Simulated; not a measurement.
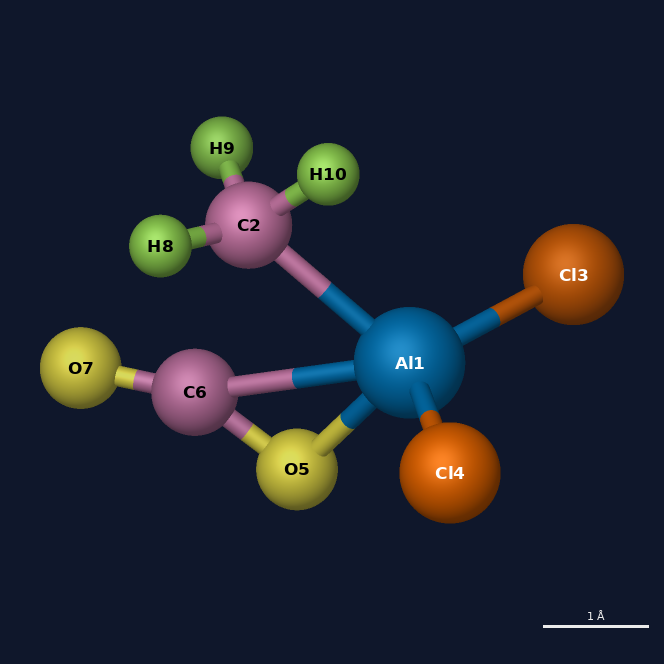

Orthographic view with a scale bar. The geometry was computed by a saddle-point search with PBE0-D4/def2-TZVP.

Reconstruct the coordinates (Å) as seen: x to the right, y up, z towards the viewer, origin at the mean of the atomic positions.

```xyz
10
C2H3AlCl2O2
Al   1.08  -0.47   0.13
C   -0.46   0.84   0.37
Cl   2.65   0.37  -0.95
Cl   1.47  -1.53   1.89
O    0.01  -1.50  -1.00
C   -0.97  -0.76  -0.91
O   -2.07  -0.52  -1.21
H   -1.30   0.64   1.03
H   -0.71   1.59  -0.38
H    0.30   1.33   1.02
```

The calculation behind this (10 atoms in its input) took 12 s (wall time) on 8 threads of Arm Neoverse V1. The host was shared with other jobs. The program was a development build.
